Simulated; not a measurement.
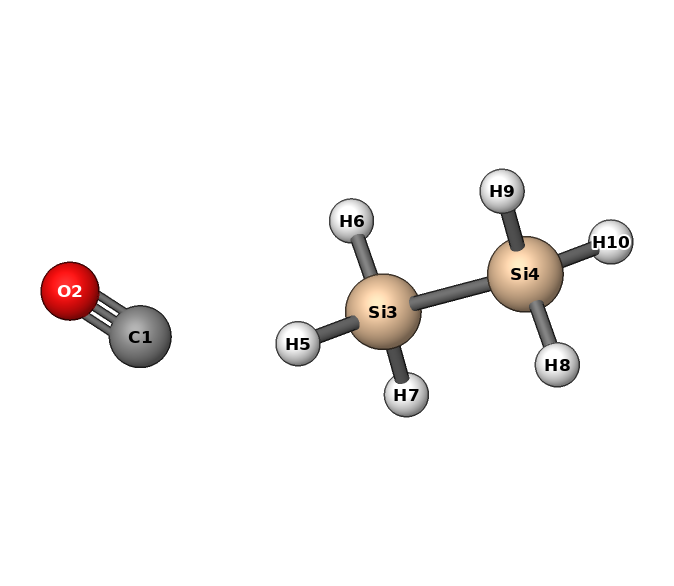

The questions are on Mulliken charges. The geometry was computed by an optimisation with PBE0-D4/def2-TZVP. Method: RKS PBE0-D4/def2-TZVP.

**Which atom carries the highest charge (most positive or least negative)?**

Si3 (0.04 e).

**And the lowest?**

H5, H6, H8, H9, H10 (−0.01 e).

List the Mulliken charges.

| atom | value (e) |
| --- | --- |
| C1 | 0.00 |
| O2 | 0.00 |
| Si3 | 0.04 |
| Si4 | 0.01 |
| H5 | −0.01 |
| H6 | −0.01 |
| H7 | 0.00 |
| H8 | −0.01 |
| H9 | −0.01 |
| H10 | −0.01 |

Mulliken values depend strongly on the basis set and can even reverse the polarity of a bond.

Run time: the PBE0-D4/def2-TZVP vibrational analysis behind this (10 atoms in its input) took 76 s (wall time) on 4 threads of Arm Neoverse V1. The host was shared with other jobs. The program was a development build.
